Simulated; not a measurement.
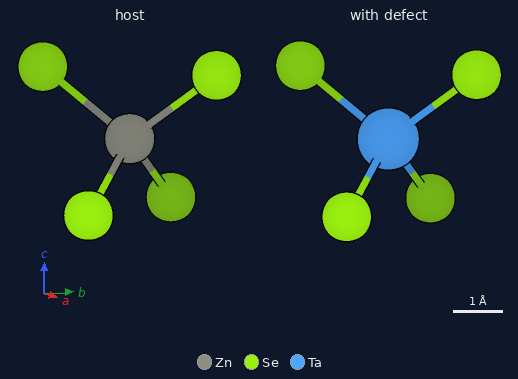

Left: perfect ZnSe. Right: the same region with one point defect, after relaxing the atoms in a supercell of 64 sites. A ball-and-stick model of the atoms within 3.3 Å of one point, seen slightly off an axis.

Theory: DFT, PBEsol, PAW, plane waves. (plane-wave cutoff 420 eV; k-point mesh 1 × 1 × 1; mesh shifted by (0.25, 0.25, 0.25); no spin polarisation) Fermi-Dirac smearing of 0.01 eV. A uniform background neutralises the charged cell. The axes drawn are those of the host's conventional cell.

Question: Which defect is it?

Answer: A zinc atom is replaced by tantalum.

The charge state of the cell is +1.

Question: What does the relaxation do around it?

Answer: In the host the Zn atom has 4 Se at 2.44 Å; the Ta atom ends with 4 Se at 2.47 to 2.48 Å. Of the host's atoms, a zinc atom moves furthest from its site, by 0.07 Å.

Limits of the set-up: the cell is charged, on a uniform background, and energies carry no finite-size correction.

The PBEsol relaxation behind this (64 atoms in its input) took 5.9 s on one NVIDIA GB200 GPU, with 8 threads of Arm Neoverse V2. The machine was shared, so the time is rough. The program was a development build.
